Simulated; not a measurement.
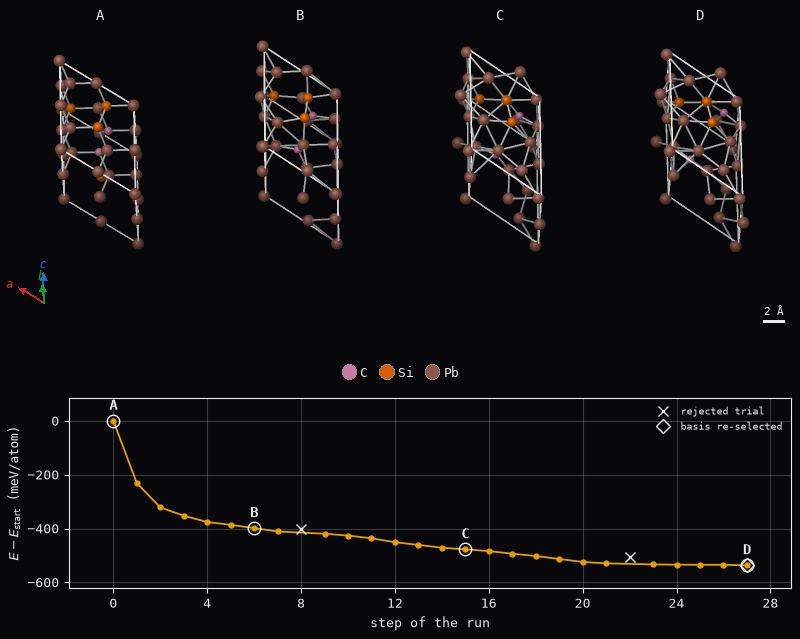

Frames of a relaxation of crystalline Si3Pb11C2 (a generated structure, set up in P1) (coarse preliminary run), marked on the history of the run. A ball-and-stick model of the cell of the calculation, reduced to other axes (origin shifted), seen from a free direction. Lengths and directions refer to the drawn axes.

Case: elements placed on the diamond lattice with like neighbours.

Computed with DFT PBE, scalar-relativistic, plane waves, PAW.

The input:
```yaml
crystal:
  lattice:
    - [-6.27764494, 6.27764494, 0.0]
    - [-6.27764494, 0.0, 6.27764494]
    - [0.0, 6.27764494, 6.27764494]
  atoms:
    - { symbol: C, position: [0.4991953343, 0.9994828497, 0.5023324866] }
    - { symbol: C, position: [0.3778467118, 0.875200029, 0.8756374941] }
    - { symbol: Si, position: [0.9990322925, 0.4995111363, 0.508228595] }
    - { symbol: Si, position: [0.8761320132, 0.3741332718, 0.8736382598] }
    - { symbol: Si, position: [0.3708961977, 0.3735129153, 0.8757684866] }
    - { symbol: Pb, position: [0.998532705, 0.9988897626, 0.9998055322] }
    - { symbol: Pb, position: [0.5030459803, 0.9994338368, 0.0015519024] }
    - { symbol: Pb, position: [0.0014587745, 0.4958881377, 0.9988665935] }
    - { symbol: Pb, position: [0.9993500587, 0.0043935336, 0.501633757] }
    - { symbol: Pb, position: [0.4991403959, 0.5019434839, 0.9997313862] }
    - { symbol: Pb, position: [0.4958332733, 0.504145286, 0.5012576081] }
    - { symbol: Pb, position: [0.8750961303, 0.8745031473, 0.3729945697] }
    - { symbol: Pb, position: [0.3761474349, 0.8728806132, 0.3752168677] }
    - { symbol: Pb, position: [0.8729989451, 0.3759659863, 0.376059094] }
    - { symbol: Pb, position: [0.8731846214, 0.8747083409, 0.8804546365] }
    - { symbol: Pb, position: [0.378682757, 0.3756932794, 0.369144267] }
  symmetry: { detect: false }
basis:
  ecutwfc: 420
kpoints:
  mp_grid: { grid: [2, 2, 2], shift: [0.5, 0.5, 0.5] }
hamiltonian:
  xc: pbe
scf:
  occupations: { method: gaussian, width: 0.1 }
  lower_state_search: "off"
output:
  forces: true
  stress: true
  eigenvalues: true
relax:
  adjacent_minimum: "off"
  f_tol: 0.04
  max_steps: 50
  cell: { stress_tol: 0.3 }
```

Command:
```bash
dft run input.yaml --threads 4 --pin off --max-ram 9216MiB --backend cpu --events-out ev --progress --plain --runs-dir out
```

Question: What happens along the run?

Answer: The atom that moves furthest relative to the cell is C1 (1.88 Å along [1 0 −1]). Largest moves by element: C 1.88 Å, Pb 1.66 Å, Si 0.74 Å. The volume changes by −2.1 %, with a 8.878 → 8.483 Å (−4.4 %), b 8.878 → 8.067 Å (−9.1 %), c 8.878 → 9.783 Å (+10.2 %), α 60.0° → 62.3°, β 60.0° → 55.6°, γ 60.0° → 68.9°. Some distances before and after: C2–Pb13 4.417 → 2.415 Å, C1–Pb7 4.429 → 2.431 Å, Pb8–Pb12 5.221 → 3.350 Å, Pb6–Pb14 5.228 → 3.384 Å. New bonds form, among them: Pb6–Pb14 (5.23 → 3.38 Å), Pb8–Pb12 (5.22 → 3.35 Å). Among the angles between lasting bonds that change: Si5–Pb8–Pb15 109.7° → 58.7°, Pb9–Pb14–Pb11 110.3° → 61.1°, Pb12–Pb9–Pb15 109.1° → 157.8°. The space group stays P1 (No. 1). Over 24 accepted moves (27 points after the start) the energy falls by 537 meV per atom. The largest force component goes from 3.5 to 0.036 eV/Å. Pressure: 5.76 GPa at the start and 0.09 GPa at the end. The line search rejected the trial steps at points 8, 22 of the run. At 1 point the geometry stayed and the basis and grid were re-selected for the new cell (energy shift of 2.0 meV per atom at most each time). From step 0 to 6: Pb atoms move most (0.69 Å), volume +8.7 %, energy −399 meV per atom. From step 6 to 15: Pb15 moves most (1.19 Å), volume −9.8 %, energy −78.8 meV per atom. From step 15 to 27: C1 moves most (0.81 Å), energy −59.4 meV per atom.

```
step  E − E(0), meV/atom  largest force component, eV/Å  pressure, GPa  volume, Å³/atom                      note
   0                0.00                         3.4542           5.76           30.924                          
   1             -231.42                         1.3591           1.51           32.304                          
   2             -321.42                         0.6684           0.81           32.286                          
   3             -352.61                         0.5146           1.31           32.326                          
   4             -375.80                         0.2840           0.05           33.222                          
   5             -386.32                         0.2759          -0.20           33.545                          
   6             -398.67                         0.4061          -0.32           33.600                          
   7             -410.90                         0.3182          -0.40           33.222                          
   8             -400.30                         0.7227           0.81           31.578                  rejected
   9             -419.39                         0.2286          -0.19           32.707                          
  10             -426.20                         0.2016          -0.08           32.271                          
  11             -436.35                         0.2843          -0.06           31.747                          
  12             -450.91                         0.2678          -0.15           31.191                          
  13             -460.90                         0.3768           0.03           30.597                          
  14             -471.35                         0.1603           0.01           30.495                          
  15             -477.44                         0.2712          -0.04           30.293                          
  16             -483.85                         0.4208          -0.07           30.204                          
  17             -493.52                         0.3847          -0.02           30.047                          
  18             -501.99                         0.2718           0.11           29.927                          
  19             -513.23                         0.4100           0.09           30.005                          
  20             -524.20                         0.4685           0.12           30.040                          
  21             -529.51                         0.4120           0.20           30.098                          
  22             -506.66                         1.5119           0.09           30.485                  rejected
  23             -533.47                         0.1155           0.09           30.226                          
  24             -534.26                         0.1199          -0.02           30.287                          
  25             -534.68                         0.0630          -0.02           30.293                          
  26             -534.88                         0.0358           0.01           30.290                          
  27             -536.86                         0.0360           0.09           30.290  same geometry, new basis
```

The PBE cell relaxation behind this (16 atoms in its input) took 2.2 min on 4 threads of Intel Xeon 6975P-C (Granite Rapids), with a peak memory of 1.3 GiB. The host was shared with other jobs. The program was a development build.
